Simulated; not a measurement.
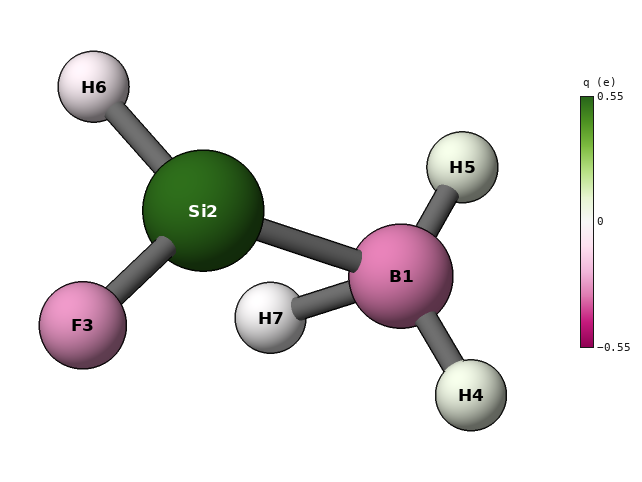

Atoms are coloured by their Mulliken charges. The geometry was computed by an optimisation with PBE-D4/def2-SVP. No frequency run is at hand to confirm it as a minimum. Method: RKS PBE-D4/def2-SVP.

> Which atom carries the highest charge (most positive or least negative)?

Si2 (0.53 e).

> And the lowest?

B1 (−0.32 e).

List the Mulliken charges.

| atom | value (e) |
| --- | --- |
| B1 | −0.32 |
| Si2 | 0.53 |
| F3 | −0.28 |
| H4 | 0.05 |
| H5 | 0.06 |
| H6 | −0.04 |
| H7 | −0.01 |

Mulliken values depend strongly on the basis set and can even reverse the polarity of a bond.

A run of the calculation behind this (7 atoms in its input) took 31 s on 2 threads of Intel Xeon at 2.5 GHz. The host was shared, and the program was a development build.
